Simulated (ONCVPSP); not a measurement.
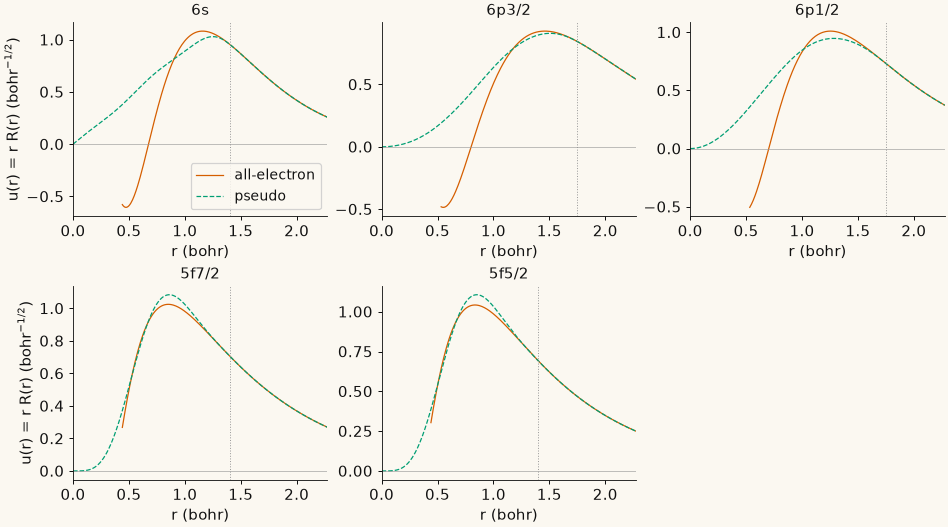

Figure 1. Pseudo-waves (dashed) against the all-electron radial functions (solid). Dotted lines mark the matching radii. The innermost oscillations of some all-electron curves aren't drawn. Pseudo-waves: 6s has no node; 6p3/2 has no node; 6p1/2 has no node; 5f7/2 has no node; 5f5/2 has no node.

# Es: pseudopotential generation (part 1 of 2)

System: einsteinium (Es, Z = 99), core [Xe] 4f14 5d10, reference valence 5f10 6s2 6p6 (an ion of charge +3), valence charge 21.
Method: ONCV potential, PBEsol, fully relativistic, made with ONCVPSP 4.0.1.

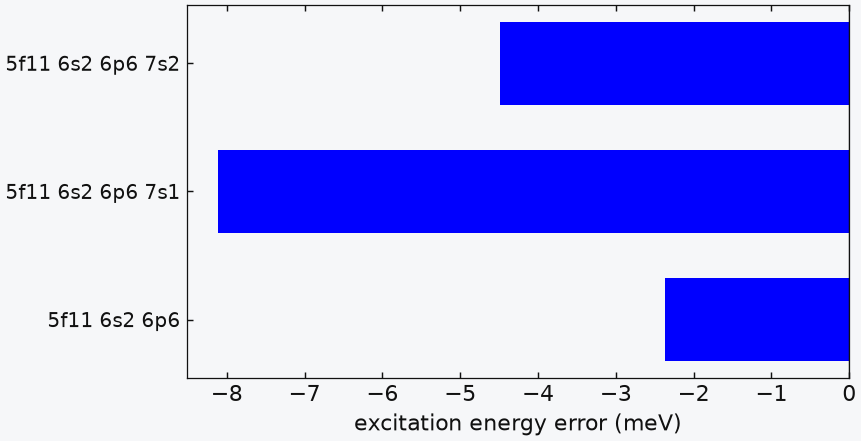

Figure 2. Errors, all-electron minus pseudo, of the energies of valence configurations relative to the unpolarised reference 5f10 6s2 6p6. Not all tests gave a result: 1 of 4 tests not solved.

- Worst configuration: 5f11 6s2 6p6 7s1 (charge +1): the error is -8.1 meV on an all-electron energy of -38.46 eV relative to the reference, or 0.021 %.
- Errors in meV: 5f11 6s2 6p6 7s2: -4.5; 5f11 6s2 6p6 7s1: -8.1; 5f11 6s2 6p6: -2.4. The potential isn't sound: its ghost test gives GHOST(-) flagged for s at -206.4 eV, p3/2 at -80.0 eV; GHOST(+) flagged for d5/2 at 98.8 eV, p1/2 at -7.2 eV, d3/2 at 105.1 eV.

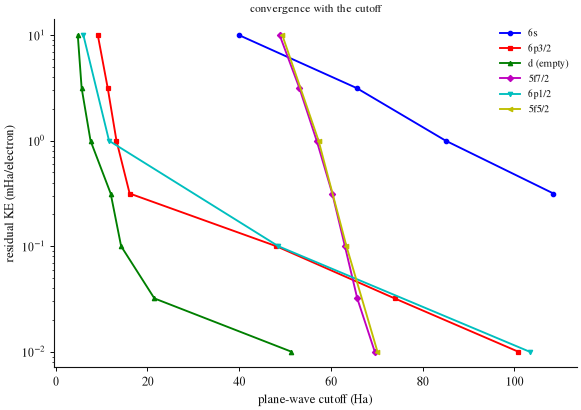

Figure 3. Residual kinetic energy of the pseudo-waves (the first of each channel, and further valence shells) beyond the plane-wave cutoff, as the generator prints it.

- Cutoffs for 1 mHa per electron: 6s: 85 Ha; 5f5/2: 57 Ha; 5f7/2: 57 Ha; 6p3/2: 13 Ha; 6p1/2: 12 Ha; d (empty): 7.6 Ha.
- Cutoffs for the occupied states: 85 Ha for 1 mHa and more than the generator's table reaches for 0.1 mHa per electron. The first is set by 6s.
- Hardest wave at 1 mHa per electron: 6s, with rc = 1.40 bohr and qcut = 4 1/bohr. The optimisation minimises, but can't always remove, the kinetic energy above qcut²/2 = 8.0 Ha, and a larger rc would as a rule soften the wave at some cost in transferability.

These pictures come from the run below.

**Input**
```
# ATOM AND REFERENCE CONFIGURATION
# atsym  z   nc   nv     iexc    psfile
  Es 99.00   13    3  -116133      upf
#
#   n    l    f
    1    0    2.00
    2    0    2.00
    2    1    6.00
    3    0    2.00
    3    1    6.00
    3    2   10.00
    4    0    2.00
    4    1    6.00
    4    2   10.00
    4    3   14.00
    5    0    2.00
    5    1    6.00
    5    2   10.00
    5    3   10.00
    6    0    2.00
    6    1    6.00
#
# PSEUDOPOTENTIAL AND OPTIMIZATION
# lmax
    3
#
#   l,   rc,      ep,       ncon, nbas, qcut
    0    1.40    0.00    3    7    4.00
    1    1.75    0.00    3    8    5.40
    2    1.75    0.17    3    8    5.50
    3    1.40    0.00    4    9   11.80
#
# LOCAL POTENTIAL
# lloc, lpopt,  rc(5),   dvloc0
    4    5    1.05    0.00
#
# VANDERBILT-KLEINMAN-BYLANDER PROJECTORs
# l, nproj, debl
    0    2    1.70
    1    2    1.50
    2    2    2.80
    3    2    0.40
#
# MODEL CORE CHARGE
# icmod, fcfact, rcfact
    1    0.25    0.00
#
# LOG DERIVATIVE ANALYSIS
# epsh1, epsh2, depsh
   -5.00    5.00    0.04
#
# OUTPUT GRID
# rlmax, drl
    6.00    0.01
#
# TEST CONFIGURATIONS
# ncnf
    4
# nvcnf
#   n    l    f
    4
    5    3   11.00
    6    0    2.00
    6    1    6.00
    7    0    2.00
#
    4
    5    3   11.00
    6    0    2.00
    6    1    6.00
    7    0    1.00
#
    3
    5    3   11.00
    6    0    2.00
    6    1    6.00
#
    5
    5    3   10.00
    6    0    2.00
    6    1    6.00
    6    2    1.00
    7    0    2.00
#
```

Launched with:
```bash
oncvpspr.x < Es.dat > Es.out
```

**The program's output (extracts)**
```
ONCVPSP  (Optimized Norm-Conservinng Vanderbilt PSeudopotential)
relativistic version 4.0.1

#   n    l    f        energy (Ha)
    1    0    2.00    -5.1066410D+03
    2    0    2.00    -9.8213980D+02
    2    1    6.00    -7.4462458D+02    -9.4876022D+02
    3    0    2.00    -2.5434820D+02
    3    1    6.00    -1.9132977D+02    -2.3927352D+02
    3    2   10.00    -1.5909551D+02    -1.6836366D+02
    4    0    2.00    -6.8255006D+01
    4    1    6.00    -4.8381317D+01    -6.1340904D+01
    4    2   10.00    -3.5358515D+01    -3.7667783D+01
    4    3   14.00    -2.0600013D+01    -2.1237344D+01
    5    0    2.00    -1.6457117D+01
    5    1    6.00    -1.0295641D+01    -1.3631657D+01
    5    2   10.00    -5.7161924D+00    -6.2109937D+00
    5    3   10.00    -1.2034658D+00    -1.2736325D+00
    6    0    2.00    -3.1882040D+00
    6    1    6.00    -1.7946786D+00    -2.3393255D+00

Reference configufation results
  iterations    26
  all-electron total energy (Ha)   -3.39973754D+04

Begin loop to  construct optimized pseudo wave functions
and semi-local pseudopoentials for all angular momenta

WARNING wellstate: negative energy specified for n= 7 l=  0
WARNING scattering state with energy  0.25000000
WARNING will be used for the first projector

   Wellstate for l =  0  n =  8 kap= -1
     eigenvalue =   0.2500
     asymptotic potential =   0.7500
     half-point radius =  2.6731

Calculating optimized projector #   1

 for l=   0

    Fraction of norm inside rc  0.668623
    Optimizing pswf for qcut=   3.99 a_B^-1,  ecut=   7.94 Ha
    Residual kinetic energy error=  5.76D-02 Ha

    Energy error per electron        Cutoff
         Ha          eV             Ha
         0.01000     0.27211       40.06
         0.00100     0.02721       85.07

Calculating optimized projector #   2

 for l=   0

    Fraction of norm inside rc  0.026128
    Optimizing pswf for qcut=   3.99 a_B^-1,  ecut=   7.94 Ha
    Residual kinetic energy error=  1.81D-02 Ha

    Energy error per electron        Cutoff
         Ha          eV             Ha
         0.01000     0.27211        9.30
         0.00100     0.02721       25.27
         0.00010     0.00272       68.38
         0.00001     0.00027      128.20

WARNING wellstate: negative energy specified for n= 7 l=  1
WARNING scattering state with energy  0.25000000
WARNING will be used for the first projector

   Wellstate for l =  1  n =  8 kap= -2
     eigenvalue =   0.2500
     asymptotic potential =   0.7500
     half-point radius =  4.1863

Calculating optimized projector #   1

 for l=   1

    Fraction of norm inside rc  0.624215
    Optimizing pswf for qcut=   5.41 a_B^-1,  ecut=  14.64 Ha
    Residual kinetic energy error=  4.10D-04 Ha

    Energy error per electron        Cutoff
         Ha          eV             Ha
         0.01000     0.27211        9.21
         0.00100     0.02721       13.27
         0.00010     0.00272       48.13
         0.00001     0.00027      100.87

Calculating optimized projector #   2

 for l=   1

    Fraction of norm inside rc  0.046654
    Optimizing pswf for qcut=   5.41 a_B^-1,  ecut=  14.64 Ha
    Residual kinetic energy error=  2.45D-04 Ha

    Energy error per electron        Cutoff
         Ha          eV             Ha
         0.01000     0.27211        5.36
         0.00100     0.02721       12.53
         0.00010     0.00272       17.67
         0.00001     0.00027       48.08

   Wellstate for l =  1  n =  8 kap=  1
     eigenvalue =  -0.8393

Calculating optimized projector #   1

 for l=   1

    Fraction of norm inside rc  0.799310
    Optimizing pswf for qcut=   5.41 a_B^-1,  ecut=  14.64 Ha
    Residual kinetic energy error=  3.19D-04 Ha

    Energy error per electron        Cutoff
         Ha          eV             Ha
         0.01000     0.27211        6.06
         0.00100     0.02721       11.65
         0.00010     0.00272       48.56
         0.00001     0.00027      103.34

Calculating optimized projector #   2

 for l=   1

    Fraction of norm inside rc  0.045397
    Optimizing pswf for qcut=   5.41 a_B^-1,  ecut=  14.64 Ha
    Residual kinetic energy error=  3.12D-04 Ha

    Energy error per electron        Cutoff
         Ha          eV             Ha
         0.01000     0.27211        5.70
         0.00100     0.02721       11.54
         0.00010     0.00272       23.00
         0.00001     0.00027       79.00

WARNING wellstate: moderately localized bound state found for n= 6 l=  2
WARNING scattering state with energy  0.05000000
WARNING will be used for the first projector

   Wellstate for l =  2  n =  7 kap= -3
     eigenvalue =   0.0500
     asymptotic potential =   0.5500
     half-point radius =  3.3023

   Wellstate for l =  2  n =  9 kap= -3
     eigenvalue =   2.8500
     asymptotic potential =   3.3500
     half-point radius =  3.7691

Calculating optimized projector #   1

 for l=   2

    Fraction of norm inside rc  0.094019
    Optimizing pswf for qcut=   5.51 a_B^-1,  ecut=  15.16 Ha
    Residual kinetic energy error=  6.35D-05 Ha

    Energy error per electron        Cutoff
         Ha          eV             Ha
         0.01000     0.27211        4.83
         0.00100     0.02721        7.61
         0.00010     0.00272       14.28
         0.00001     0.00027       51.41

Calculating optimized projector #   2

 for l=   2

    Fraction of norm inside rc  0.047180
    Optimizing pswf for qcut=   5.51 a_B^-1,  ecut=  15.16 Ha
    Residual kinetic energy error=  3.44D-04 Ha

    Energy error per electron        Cutoff
         Ha          eV             Ha
         0.01000     0.27211        7.32
         0.00100     0.02721       13.00
         0.00010     0.00272       25.11
         0.00001     0.00027      105.98

   Wellstate for l =  2  n =  6 kap=  2
     eigenvalue =   0.1700

   Wellstate for l =  2  n =  9 kap=  2
     eigenvalue =   1.9736

Calculating optimized projector #   1

 for l=   2

    Fraction of norm inside rc  0.332727
    Optimizing pswf for qcut=   5.51 a_B^-1,  ecut=  15.16 Ha
    Residual kinetic energy error=  8.12D-05 Ha

    Energy error per electron        Cutoff
         Ha          eV             Ha
         0.01000     0.27211        5.32
         0.00100     0.02721        7.65
         0.00010     0.00272       14.73
         0.00001     0.00027       55.06

Calculating optimized projector #   2

 for l=   2

    Fraction of norm inside rc  0.047558
    Optimizing pswf for qcut=   5.51 a_B^-1,  ecut=  15.16 Ha
    Residual kinetic energy error=  3.08D-04 Ha

    Energy error per electron        Cutoff
         Ha          eV             Ha
         0.01000     0.27211        7.46
         0.00100     0.02721       12.36
         0.00010     0.00272       23.49
         0.00001     0.00027       99.96

WARNING wellstate: negative energy specified for n= 6 l=  3
WARNING scattering state with energy  0.25000000
WARNING will be used for the first projector

   Wellstate for l =  3  n =  7 kap= -4
     eigenvalue =   0.2500
     asymptotic potential =   0.7500
     half-point radius =  5.6617

Calculating optimized projector #   1

 for l=   3

    Fraction of norm inside rc  0.775619
    Optimizing pswf for qcut=  11.81 a_B^-1,  ecut=  69.71 Ha
    Residual kinetic energy error=  7.16D-06 Ha

    Energy error per electron        Cutoff
         Ha          eV             Ha
         0.01000     0.27211       48.86
         0.00100     0.02721       56.93
         0.00010     0.00272       63.08
         0.00001     0.00027       69.59

Calculating optimized projector #   2

 for l=   3

    Fraction of norm inside rc  0.029481
    Optimizing pswf for qcut=  11.81 a_B^-1,  ecut=  69.71 Ha
    Residual kinetic energy error=  1.39D-06 Ha

    Energy error per electron        Cutoff
         Ha          eV             Ha
         0.01000     0.27211       38.40
         0.00100     0.02721       49.81
         0.00010     0.00272       58.28
         0.00001     0.00027       64.76

   Wellstate for l =  3  n =  7 kap=  3
     eigenvalue =  -0.8736

Calculating optimized projector #   1

 for l=   3

    Fraction of norm inside rc  0.796165
    Optimizing pswf for qcut=  11.81 a_B^-1,  ecut=  69.71 Ha
    Residual kinetic energy error=  8.34D-06 Ha

    Energy error per electron        Cutoff
         Ha          eV             Ha
         0.01000     0.27211       49.44
         0.00100     0.02721       57.34
         0.00010     0.00272       63.42
         0.00001     0.00027       70.18

Calculating optimized projector #   2

 for l=   3

    Fraction of norm inside rc  0.027910
    Optimizing pswf for qcut=  11.81 a_B^-1,  ecut=  69.71 Ha
    Residual kinetic energy error=  1.62D-06 Ha

    Energy error per electron        Cutoff
         Ha          eV             Ha
         0.01000     0.27211       38.85
         0.00100     0.02721       50.27
         0.00010     0.00272       58.66
         0.00001     0.00027       65.12

Construct Vanderbilt / Kleinmman-Bylander projectors

B matrix Hermiticity error, ll=  0  kap= -1
   1   2   -4.0909D-04

  Orthonormal projector coefficients  2.3545E+01  5.5150E+00

B matrix Hermiticity error, ll=  1  kap= -2
   1   2   -1.9680D-04

  Orthonormal projector coefficients  1.3898E+01  1.4981E+00

B matrix Hermiticity error, ll=  1  kap=  1
   1   2   -2.9881D-04

  Orthonormal projector coefficients  1.4411E+01  1.7594E+00

B matrix Hermiticity error, ll=  2  kap= -3
   1   2   -1.2961D-04

  Orthonormal projector coefficients  9.9003E+00  1.0773E+00

B matrix Hermiticity error, ll=  2  kap=  2
   1   2    2.8660D-04

  Orthonormal projector coefficients  9.7970E+00  9.4342E-01

B matrix Hermiticity error, ll=  3  kap= -4
   1   2   -1.9137D-04

  Orthonormal projector coefficients -2.9705E+00 -1.7863E+00

B matrix Hermiticity error, ll=  3  kap=  3
   1   2   -2.0220D-04

  Orthonormal projector coefficients -3.1969E+00 -1.8263E+00

 Orthonormal scalar projector coefficients, l =  1
  1.3948E+01  1.6422E+00  5.8756E-02  5.3368E-03

 Orthonormal spin-orbit projector coefficients, l =  1
 -2.0717E+00  1.4966E+00  1.3011E-01 -7.1215E-02

 Orthonormal scalar projector coefficients, l =  2
  9.8556E+00  1.0243E+00  2.6881E-03  1.9898E-04

 Orthonormal spin-orbit projector coefficients, l =  2
  1.7243E-01 -1.2891E-01  5.3386E-02 -2.0223E-03

 Orthonormal scalar projector coefficients, l =  3
 -3.0669E+00 -1.8029E+00 -1.1755E-03 -3.9976E-05

 Orthonormal spin-orbit projector coefficients, l =  3
  7.4377E-02  2.0843E-02 -1.8090E-02 -1.0295E-03

Model core correction analysis
  based on d2Exc/dn_idn_j

d2excae - all-electron derivatives

   -1.323173D-02   -1.151033D-02   -7.584334D-03
   -1.146974D-02   -1.608272D-02   -1.174402D-02
   -7.664437D-03   -1.199465D-02   -1.049439D-02

d2excps - pseudofunction derivatives with no core correction

   -2.839435D-02   -2.172609D-02   -1.389522D-02
   -2.165306D-02   -2.363745D-02   -1.672580D-02
   -1.403952D-02   -1.717697D-02   -1.448186D-02

rms 2nd derivative error    8.453037E-03

Polynomial model core charge

d2excps - pseudofunction derivatives with core correction

   -1.787114D-02   -1.555310D-02   -1.087517D-02
   -1.548277D-02   -1.847714D-02   -1.448740D-02
   -1.101393D-02   -1.492164D-02   -1.323004D-02

rms 2nd derivative error    3.421043E-03

Pseudoatom total energy -142.405424

Diagnostic tests using Vanderbilt-Kleinman-Bylander pseudopotentials
  relativistic with J = L +/- 1/2 projectors

   l  kap   rcore       rmatch      e in        delta e    norm test   slope test

   0  -1   1.4083234   1.4510832  -3.1882040   0.0004072   1.0002501   1.0005782
   0  -1   1.4083234   1.4510832   0.2500000  -0.0000562   1.0007338   1.0007338

   1  -2   1.7572263   1.8105795  -1.7946786   0.0000835   1.0001796   1.0003570
   1   1   1.7572263   1.8105795  -2.3393255   0.0001222   1.0001506   1.0002371
   1  -2   1.7572263   1.8105795   0.2500000   0.0000040   1.0003894   1.0003894
   1   1   1.7572263   1.8105795   0.1785345   0.0000714   0.9999421   0.9999421

   2  -3   1.7572263   1.8105795   0.0500000   0.0000976   1.0001567   1.0001567
   2   2   1.7572263   1.8105795  -0.8264065   0.0000626   1.0001160   1.0001160
   2  -3   1.7572263   1.8105795   2.8500000  -0.0000299   1.0010164   1.0010164
   2   2   1.7572263   1.8105795   2.8335431  -0.0000769   1.0009948   1.0009948

   3  -4   1.4083234   1.4510832  -1.2034658  -0.0000228   1.0002555   1.0002880
   3   3   1.4083234   1.4510832  -1.2736325   0.0000100   1.0002898   1.0002305
   3  -4   1.4083234   1.4510832   0.2500000  -0.0000201   1.0005608   1.0005608
   3   3   1.4083234   1.4510832   0.2455466  -0.0000125   1.0005675   1.0005675

Diagnostic tests using Vanderbilt-Kleinman-Bylander pseudopotentials
  relativistic with scalar and spin-orbit non-local projectors

   l  kap   rcore       rmatch      e in        delta e    norm test   slope test

   0  -1   1.4083234   1.4510832  -3.1882040   0.0004072   1.0002501   1.0005782
   0  -1   1.4083234   1.4510832   0.2500000  -0.0000562   1.0007338   1.0007338

   1  -2   1.7572263   1.8105795  -1.7946786  -0.0007465   1.0000938   0.9989771
   1   1   1.7572263   1.8105795  -2.3393255  -0.0006740   1.0000367   0.9995990
   1  -2   1.7572263   1.8105795   0.2500000  -0.0003611   1.0001764   1.0001764
   1   1   1.7572263   1.8105795   0.1785345   0.0000687   0.9999624   0.9999624

   2  -3   1.7572263   1.8105795   0.0500000  -0.0000841   1.0001018   1.0001018
   2   2   1.7572263   1.8105795  -0.8264065  -0.0001776   1.0000640   1.0000640
   2  -3   1.7572263   1.8105795   2.8500000  -0.0000348   1.0010250   1.0010250
   2   2   1.7572263   1.8105795   2.8335431  -0.0000978   1.0010144   1.0010144

   3  -4   1.4083234   1.4510832  -1.2034658   0.0002081   1.0002003   1.0004376
   3   3   1.4083234   1.4510832  -1.2736325   0.0002507   1.0002304   1.0003624
   3  -4   1.4083234   1.4510832   0.2500000   0.0003410   1.0005611   1.0005611
   3   3   1.4083234   1.4510832   0.2455466   0.0003480   1.0005747   1.0005747

Ghost test for J = L + 1/2

 Testing for bound ghosts
   n   l    E NL Schr. Eq   E Basis Diag.   E Cutoff

       0                       -7.586562     94.89  WARNING - GHOST(-)
   1   0       -3.187797       -3.187577     94.89

       1                       -2.939174     98.24  WARNING - GHOST(-)
   2   1       -1.794595       -1.794571     98.24

   3   2       -0.843578       -0.835370    111.05

   4   3       -1.203489       -1.202654    249.07

 Testing for highly-localized positive-energy ghosts
       l    <radius>/rc     E Basis Diag.   E Cutoff

       2        0.339155        3.629698    111.05  WARNING - GHOST(+)

Ghost test for J = L - 1/2

 Testing for bound ghosts
   n   l    E NL Schr. Eq   E Basis Diag.   E Cutoff

       0                       -7.586562     94.89  WARNING - GHOST(-)
   1   0       -3.187797       -3.187577     94.89

   2   1       -2.339203       -2.339309     98.24

   3   2       -0.883672       -0.877493    111.05

   4   3       -1.273622       -1.273015    249.07

 Testing for highly-localized positive-energy ghosts
       l    <radius>/rc     E Basis Diag.   E Cutoff
```

(Continued in part 2.) Outcome of the run: generated, with a ghost state.

The ONCVPSP run behind this took 8.8 s on one thread (processor not recorded).
